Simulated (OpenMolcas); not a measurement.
# SiHCl2 (SMILES Cl[SiH]Cl), step by step

We compute a single-point energy (UHF/STO-3G), then the energy (CASSCF(3,3)/STO-3G), then a single-point energy (CASPT2(3,3)/STO-3G), then the energy (SC-NEVPT2(3,3)/STO-3G), then a single-point energy (MRCI(3,3)/STO-3G) of SiHCl2. 

Program for the calculation: OpenMolcas 26.06.

2 further runs of the same task are left out: 1 for a known fault of the program, 1 set aside as unsound or not needed.

## (1) The system as given

SiHCl2: 4 atoms, total charge 0, spin state doublet. SMILES: `Cl[SiH]Cl`. The Si2–Cl3 distance was set to 4.094 Å, away from the relaxed value. At this shape a bond of the SMILES string is far longer than usual.

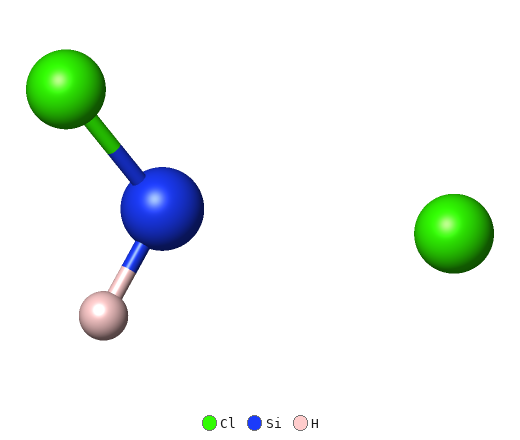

The structure, seen from a chosen angle (chlorine green, silicon blue, hydrogen pink).

## (2) A single-point energy at UHF/STO-3G (run 1)

step1.input reads:

```
&GATEWAY
 BasLib = $CurrDir
 Coord
 4
 angstrom
 Cl      -1.709900       0.044900       2.931100
 Si       0.124300      -0.547100       2.241700
 Cl       0.250900      -0.281300      -1.841700
 H        1.144900       0.384800       2.794100
 Basis = STO-3G
 Group = NoSym

&SEWARD

&SCF
 UHF
 Spin = 2
 Scramble = 0.25
 PrOrbitals = 1 1
```

The basis set STO-3G is read from a file made from the Basis Set Exchange's data (not shown).

Started as:

```
export MOLCAS_MEM=1860
pymolcas step1.input > step1.log
```

The log of the run:

```text
--- Start Module: gateway ---
[...]
--- Stop Module: gateway /rc=_RC_ALL_IS_WELL_ ---
--- Start Module: seward ---
[...]
      Basis functions           28
--- Stop Module: seward /rc=_RC_ALL_IS_WELL_ ---
[...]
--- Start Module: scf ---
[...]
       Convergence after  48 Iterations
[...]
::    Total SCF energy                              -1195.2904746788
[...]
      Total spin, S                                     0.5817808892
[...]
      Total electronic charge=   49.000000
      Total            charge=   -0.000000
[...]
      Dipole Moment (debye):
      Origin of the operator (angstrom)=   -0.4689   -0.2344    1.0476
                   X=  2.5614E+00               Y= -4.5133E-01               Z= -7.0034E-01           Total=  2.6935E+00
      Quadrupole Moment (debye*angstrom):
[...]
--- Stop Module: scf /rc=_RC_ALL_IS_WELL_ ---
[...]
```

Wall time 4.2 s (1 thread of Arm Neoverse N1, shared host); peak memory 0.37 GiB.

## (3) The energy at CASSCF(3,3)/STO-3G (run 2)

step2.inp reads:

```
* Cl2HSi CASSCF
&GATEWAY
BasLib
$CurrDir
Coord
4
angstrom
Cl      -1.709900       0.044900       2.931100
Si       0.124300      -0.547100       2.241700
Cl       0.250900      -0.281300      -1.841700
H        1.144900       0.384800       2.794100
Basis
STO-3G
Group
NoSym
&SEWARD
&RASSCF
FileOrb
$CurrDir/step1.UnaOrb
Spin
2
Nactel
3 0 0
Inactive
23
Ras2
3
OrbListing
Nothing
OrbAppear
Compact
```

The basis set STO-3G is read from a file made from the Basis Set Exchange's data (not shown).

Started as:

```
export MOLCAS_MEM=1860
pymolcas step2.inp > step2.log
```

The log of the run:

```text
--- Start Module: gateway ---
[...]
--- Stop Module: gateway /rc=_RC_ALL_IS_WELL_ ---
--- Start Module: seward ---
[...]
      Basis functions           28
--- Stop Module: seward /rc=_RC_ALL_IS_WELL_ ---
[...]
--- Start Module: rasscf ---
[...]
      Number of active orbitals                  3
[...]
      Spin quantum number                      0.5
[...]
      Active orbitals                            3
[...]
      Number of CSFs                             8
[...]
      Number of root(s) required                 1
[...]
      Convergence after 21 iterations
[...]
      printout of CI-coefficients larger than  0.05 for root  1
      energy=   -1195.302970
      conf/sym  111     Coeff  Weight
             1  2u0   0.98731 0.97479
             8  0u2   0.15876 0.02520
      Natural orbitals and occupation numbers for root  1
      sym 1:   1.949580   0.999995   0.050424
      ************************************************************************************************************************
      *                                                    Final results                                                     *
[...]
::    RASSCF root number  1 Total energy:  -1195.30296964
[...]
      Total electronic charge=   49.000000
      Total            charge=   -0.000000
[...]
      Dipole Moment (debye):
      Origin of the operator (angstrom)=   -0.4689   -0.2344    1.0476
                   X=  2.5941E+00               Y= -4.5937E-01               Z= -7.1419E-01           Total=  2.7295E+00
      Quadrupole Moment (debye*angstrom):
[...]
--- Stop Module: rasscf /rc=_RC_ALL_IS_WELL_ ---
[...]
```

It took 3.3 s on 1 thread of Arm Neoverse N1, shared host; peak memory 0.37 GiB.

## (4) A single-point energy at CASPT2(3,3)/STO-3G (run 3)

step3.inp reads:

```
* Cl2HSi CASPT2

&gateway
 baslib=$CurrDir
 coord
 4
 angstrom
 Cl      -1.709900       0.044900       2.931100
 Si       0.124300      -0.547100       2.241700
 Cl       0.250900      -0.281300      -1.841700
 H        1.144900       0.384800       2.794100
 basis=STO-3G
 group=NoSym

&seward

&rasscf
 fileorb=$CurrDir/step2.RasOrb
 spin=2
 nactel=3 0 0
 inactive=23
 ras2=3
 orblisting=Nothing
 orbappear=Compact

&caspt2
 imaginary=0.1
 frozen=15
```

The basis set STO-3G is read from a file made from the Basis Set Exchange's data (not shown).

Started as:

```
export MOLCAS_MEM=1860
pymolcas step3.inp > step3.log
```

The log of the run:

```text
--- Start Module: gateway ---
[...]
--- Stop Module: gateway /rc=_RC_ALL_IS_WELL_ ---
[...]
      Basis functions           28
[...]
--- Start Module: rasscf ---
[...]
      Number of active orbitals                  3
[...]
      Spin quantum number                      0.5
[...]
      Active orbitals                            3
[...]
      Number of CSFs                             8
[...]
      Number of root(s) required                 1
[...]
      Convergence after  4 iterations
[...]
      printout of CI-coefficients larger than  0.05 for root  1
      energy=   -1195.302970
      conf/sym  111     Coeff  Weight
             1  2u0   0.98731 0.97479
             8  0u2   0.15876 0.02520
      Natural orbitals and occupation numbers for root  1
      sym 1:   1.949580   0.999995   0.050425
      ************************************************************************************************************************
      *                                                    Final results                                                     *
[...]
::    RASSCF root number  1 Total energy:  -1195.30296964
[...]
      Total electronic charge=   49.000000
      Total            charge=   -0.000000
[...]
      Dipole Moment (debye):
      Origin of the operator (angstrom)=   -0.4689   -0.2344    1.0476
                   X=  2.5941E+00               Y= -4.5942E-01               Z= -7.1419E-01           Total=  2.7295E+00
      Quadrupole Moment (debye*angstrom):
[...]
--- Stop Module: rasscf /rc=_RC_ALL_IS_WELL_ ---
--- Start Module: caspt2 ---
[...]
 ###    WARNING: User changed nr of frozen orbitals.                         ###
 ###############################################################################
[...]
      E2 (Variational):          -0.0265115539
      Total energy:           -1195.3294811958
[...]
      Reference weight:           0.98455
[...]
::    CASPT2 Root  1     Total energy:  -1195.32948120
[...]
--- Stop Module: caspt2 /rc=_RC_ALL_IS_WELL_ ---
[...]
```

Wall time 2.8 s (1 thread of Arm Neoverse N1, shared host); peak memory 0.37 GiB.

## (5) The energy at SC-NEVPT2(3,3)/STO-3G (run 4)

step4.inp reads:

```
* Cl2HSi NEVPT2
&GATEWAY
BasLib = $CurrDir
Coord
4
angstrom
Cl      -1.709900       0.044900       2.931100
Si       0.124300      -0.547100       2.241700
Cl       0.250900      -0.281300      -1.841700
H        1.144900       0.384800       2.794100
Basis = STO-3G
Group = NoSym
&SEWARD
&RASSCF
FileOrb = $CurrDir/step2.RasOrb
Spin = 2
Nactel = 3 0 0
Inactive = 23
Ras2 = 3
OrbListing = Nothing
OrbAppear = Compact
&CASPT2
SC-NEVPT2
Frozen = 15
```

The basis set STO-3G is read from a file made from the Basis Set Exchange's data (not shown).

Started as:

```
export MOLCAS_MEM=1860
pymolcas step4.inp > step4.log
```

The log of the run:

```text
--- Start Module: gateway ---
[...]
--- Stop Module: gateway /rc=_RC_ALL_IS_WELL_ ---
[...]
      Basis functions           28
[...]
--- Start Module: rasscf ---
[...]
      Number of active orbitals                  3
[...]
      Spin quantum number                      0.5
[...]
      Active orbitals                            3
[...]
      Number of CSFs                             8
[...]
      Number of root(s) required                 1
[...]
      Convergence after  4 iterations
[...]
      printout of CI-coefficients larger than  0.05 for root  1
      energy=   -1195.302970
      conf/sym  111     Coeff  Weight
             1  2u0   0.98731 0.97479
             8  0u2   0.15876 0.02520
      Natural orbitals and occupation numbers for root  1
      sym 1:   1.949580   0.999995   0.050425
      ************************************************************************************************************************
      *                                                    Final results                                                     *
[...]
::    RASSCF root number  1 Total energy:  -1195.30296964
[...]
      Total electronic charge=   49.000000
      Total            charge=   -0.000000
[...]
      Dipole Moment (debye):
      Origin of the operator (angstrom)=   -0.4689   -0.2344    1.0476
                   X=  2.5941E+00               Y= -4.5942E-01               Z= -7.1419E-01           Total=  2.7295E+00
      Quadrupole Moment (debye*angstrom):
[...]
--- Stop Module: rasscf /rc=_RC_ALL_IS_WELL_ ---
--- Start Module: caspt2 ---
[...]
 ###    WARNING: User changed nr of frozen orbitals.                         ###
 ###############################################################################
[...]
      E2 (Variational):          -0.0247085311
[...]
      E2 (Variational):          -0.0247063461
      Total energy:           -1195.3276759881
[...]
      Reference weight:           0.98658
[...]
::    SC-NEVPT2 Root  1     Total energy:  -1195.32767599
[...]
--- Stop Module: caspt2 /rc=_RC_ALL_IS_WELL_ ---
[...]
```

It took 2.8 s on 1 thread of Arm Neoverse N1, shared host; peak memory 0.37 GiB.

## (6) The energy at MRCI(3,3)/STO-3G (run 5)

step5.input reads:

```
>>> EXPORT MOLCAS_PRINT=2

&GATEWAY
 BASLIB=$CurrDir
 COORD
 4
 angstrom
 Cl      -1.709900       0.044900       2.931100
 Si       0.124300      -0.547100       2.241700
 Cl       0.250900      -0.281300      -1.841700
 H        1.144900       0.384800       2.794100
 BASIS=STO-3G
 GROUP=NoSym

&SEWARD

&RASSCF
 FILEORB=$CurrDir/step2.RasOrb
 SPIN=2
 NACTEL=3 0 0
 INACTIVE=23
 RAS2=3
 ORBLISTING=Nothing
 ORBAPPEAR=Compact

&MOTRA
 LUMORB
 FROZEN=15

&GUGA
 ELECTRONS=19
 SPIN=2
 INACTIVE=8
 ACTIVE=3
 CIALL=1

&MRCI
 SDCI
```

The basis set STO-3G is read from a file made from the Basis Set Exchange's data (not shown).

Started as:

```
export MOLCAS_MEM=1860
pymolcas step5.input > step5.log
```

The log of the run:

```text
--- Start Module: gateway ---
[...]
--- Stop Module: gateway /rc=_RC_ALL_IS_WELL_ ---
[...]
      Basis functions           28
[...]
      Number of active orbitals                  3
[...]
      Spin quantum number                      0.5
[...]
      Active orbitals                            3
[...]
      Number of CSFs                             8
[...]
      Number of root(s) required                 1
[...]
      Convergence after  4 iterations
[...]
      printout of CI-coefficients larger than  0.05 for root  1
      energy=   -1195.302970
      conf/sym  111     Coeff  Weight
             1  2u0   0.98731 0.97479
             8  0u2   0.15876 0.02520
      Natural orbitals and occupation numbers for root  1
      sym 1:   1.949580   0.999995   0.050425
      ************************************************************************************************************************
      *                                                    Final results                                                     *
[...]
::    RASSCF root number  1 Total energy:  -1195.30296964
[...]
      Dipole Moment (debye):
      Origin of the operator (angstrom)=   -0.4689   -0.2344    1.0476
                   X=  2.5941E+00               Y= -4.5942E-01               Z= -7.1419E-01           Total=  2.7295E+00
      Quadrupole Moment (debye*angstrom):
[...]
      *** WARNING: Default frozen orbitals is overwritten by user input.
      *** Default values:  12
[...]
--- Start Module: guga ---
[...]
--- Stop Module: guga /rc=_RC_ALL_IS_WELL_ ---
--- Start Module: mrci ---
[...]
       (But an ACPF correction will be computed)
       USE THE DEFAULT ACPF G-VALUE GFAC=  0.10526315789473684
[...]
                      CI ENERGY: -1195.33992554
[...]
                ACPF CORRECTION:    -0.00113038
[...]
      Total electronic charge=   49.000000
      Total            charge=    0.000000
[...]
     ACPF CORRECTION:     -0.00113038
[...]
  CI State   1     Total energy:  -1195.33992554     QDav:     -0.00126793     QACPF:     -0.00113038
[...]
--- Stop Module: mrci /rc=_RC_ALL_IS_WELL_ ---
[...]
```

Run time: 3.9 s. Hardware: 1 thread of Arm Neoverse N1, shared host; peak memory 0.37 GiB.

## (7) What came out

| quantity | value |
| --- | --- |
| run 1, UHF/STO-3G: total energy | -1195.29047 Eh |
| run 1, UHF/STO-3G: dipole moment | 2.69 D |
| run 1, UHF/STO-3G: HOMO energy (highest over α and β) | -6.93 eV |
| run 1, UHF/STO-3G: LUMO energy (lowest over α and β) | 1.45 eV |
| run 1, UHF/STO-3G: ⟨S²⟩ | 0.920 |
| run 2, CASSCF(3,3)/STO-3G: total energy | -1195.30297 Eh |
| run 2, CASSCF(3,3)/STO-3G: dipole moment (CASSCF density) | 2.73 D |
| run 3, CASPT2(3,3)/STO-3G: total energy | -1195.32948 Eh |
| run 3, CASPT2(3,3)/STO-3G: dipole moment (CASSCF density) | 2.73 D |
| run 4, SC-NEVPT2(3,3)/STO-3G: total energy | -1195.32768 Eh |
| run 4, SC-NEVPT2(3,3)/STO-3G: dipole moment (CASSCF density) | 2.73 D |
| run 5, MRCI(3,3)/STO-3G: total energy | -1195.33993 Eh |
| run 5, MRCI(3,3)/STO-3G: dipole moment (CASSCF density) | 2.73 D |

What this shows: ⟨S²⟩ (run 1, UHF/STO-3G) is 0.92 where a pure doublet has 0.75: the reference is spin-contaminated.
